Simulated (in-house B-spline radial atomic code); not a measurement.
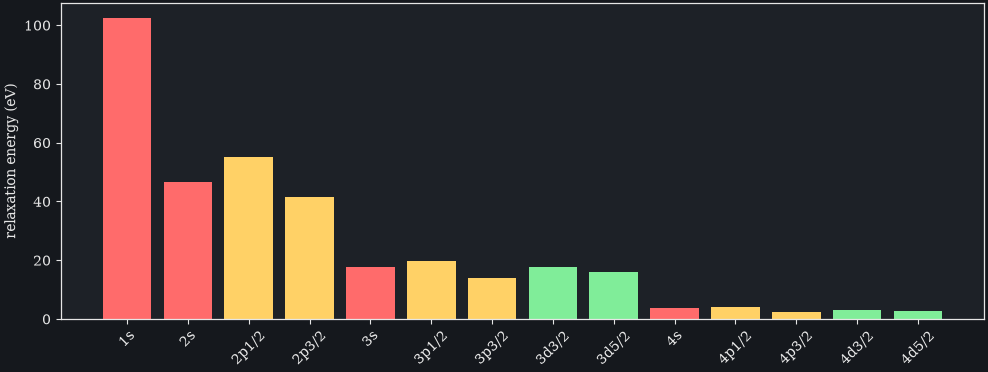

The Lv⁶²⁺ ion in the configuration [Kr] 4d10 4f8 (open shells shared over both j by 2j + 1). All numbers are computed, not measured: Dirac-Hartree-Fock, average of configuration, Fermi nucleus, basis-set limit (an in-house B-spline radial code). One electron is taken from each of the shells shown in turn, and the ion is relaxed; bars are coloured by l. The plot shows the relaxation energy, Koopmans' value −ε less the difference of self-consistent energies.

**Read the relaxation energies.**

Among the shells shown the largest bar is that of 1s. 1s: −ε = 215.4 keV, relaxed 215.3 keV, relaxation 102.3 eV; 2s: −ε = 47.33 keV, relaxed 47.28 keV, relaxation 46.6 eV; 2p1/2: −ε = 46.29 keV, relaxed 46.23 keV, relaxation 55.3 eV; 2p3/2: −ε = 32.95 keV, relaxed 32.91 keV, relaxation 41.4 eV; 3s: −ε = 15.16 keV, relaxed 15.15 keV, relaxation 17.6 eV; 3p1/2: −ε = 14.65 keV, relaxed 14.63 keV, relaxation 19.7 eV; 3p3/2: −ε = 11.34 keV, relaxed 11.33 keV, relaxation 14.1 eV; 3d3/2: −ε = 10.53 keV, relaxed 10.51 keV, relaxation 17.7 eV.

Time and hardware: 15 timed runs behind this needed 0.78 to 1.1 s of wall time each (median 1 s), on one thread (processor not recorded).
